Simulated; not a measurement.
# C₂H₃F: what the fields show

The calculation's input:

```
crystal:
  periodic: [false, false, false]
  atoms:
    - {symbol: H, position_ang: [0.029707, -1.334059, -0.788686]}
    - {symbol: C, position_ang: [0.393493, 0.377191, 0.441506]}
    - {symbol: C, position_ang: [-0.293445, -0.379467, -0.388462]}
    - {symbol: F, position_ang: [-1.503375, -0.032966, -0.837158]}
    - {symbol: H, position_ang: [1.368233, 0.047608, 0.772555]}
    - {symbol: H, position_ang: [0.005387, 1.321594, 0.800345]}
basis:
  gaussian: {orbitals: def2-TZVPP}
hamiltonian: {xc: pbe0, dispersion: d4}
output: {orbitals: {seedname: orbitals}}
```

Command:

```sh
dft run in.yaml --threads 2 --pin off --events-out ev --progress --plain --max-ram 4352MiB
```

The product side of a reaction path; geometry: PBE0-D4/def2-TZVP.

Level of theory: RKS PBE0-D4/def2-TZVPP.

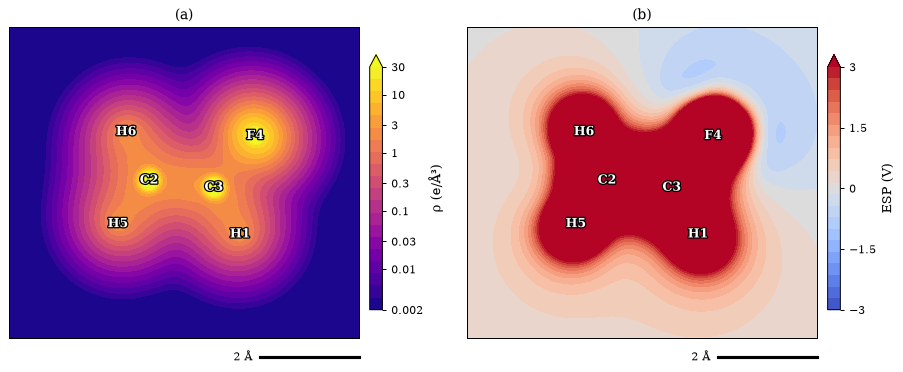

Figure 1. (a) electron density; (b) electrostatic potential on the molecular plane.

Interpret the plot.

The plane passes through H, C and F nuclei.
C–C (1.32 Å): ρ is about 2.5 e/Å³ halfway.
C–F (1.34 Å): ρ at the midpoint is about 2.3 e/Å³.
C–H (1.08 Å): ρ at the midpoint is about 2 e/Å³.
In this plane, outside the dense part of the molecule, the potential is most negative (−0.8 V) near F4.

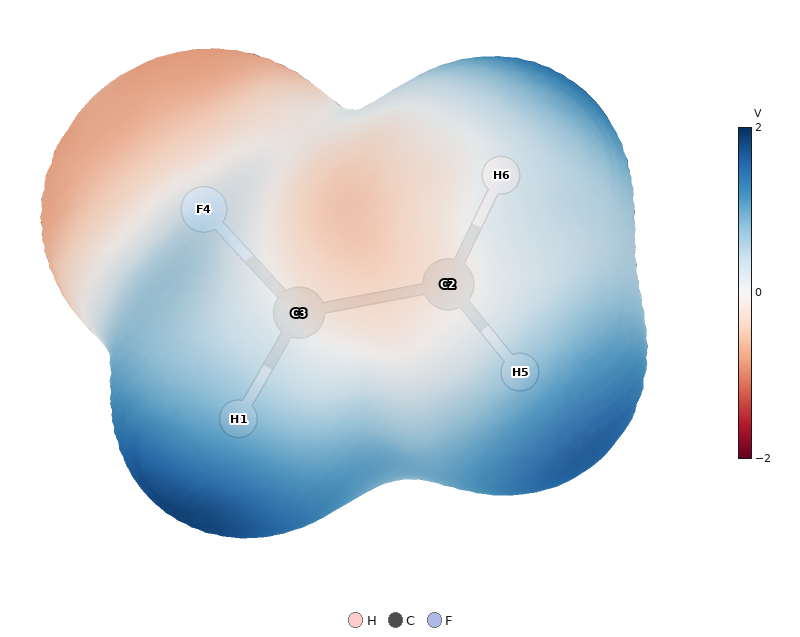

Figure 2. The molecular electrostatic potential painted on the density surface at 0.004 e/bohr³, seen at a tilt; the colour scale runs from red (negative) to blue (positive).

Where is the surface potential most negative and most positive?

The most negative region (about −0.8 V) lies over F4, the most positive (about +1.8 V) over H1.

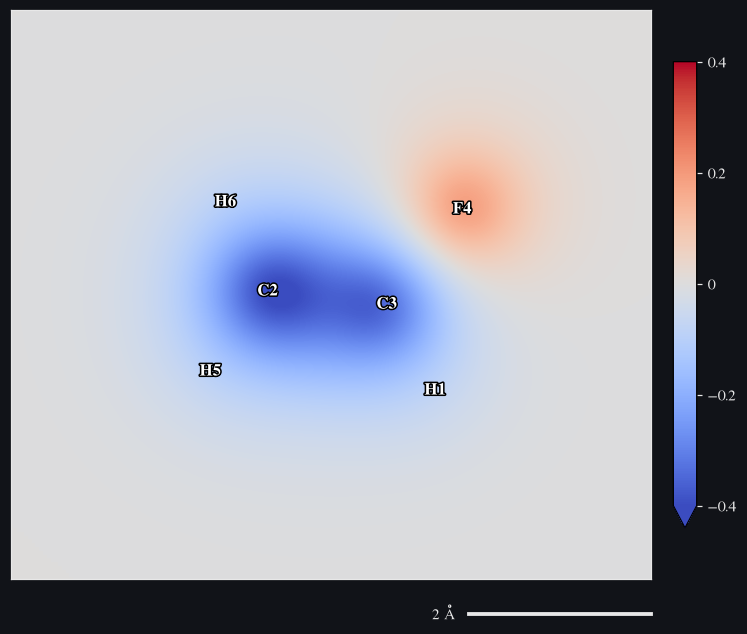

Figure 3. The HOMO on a plane 0.8 Å above the molecular plane (values in Å⁻³ᐟ²; the overall sign is arbitrary).

What is the character of this orbital?

By Hirshfeld shares it lies mainly on C2 (about 45 %), C3 (about 35 %) and F4 (about 15 %); it changes sign across the molecular plane (π type); π-bonding across C2–C3; π-antibonding (a node) across C3–F4. Its energy is −7.75 eV.

The PBE0-D4/def2-TZVPP run behind this (6 atoms in its input) took 1 s of wall time on 2 threads of Arm Neoverse V1. The host was shared with other jobs. The program was a development build.
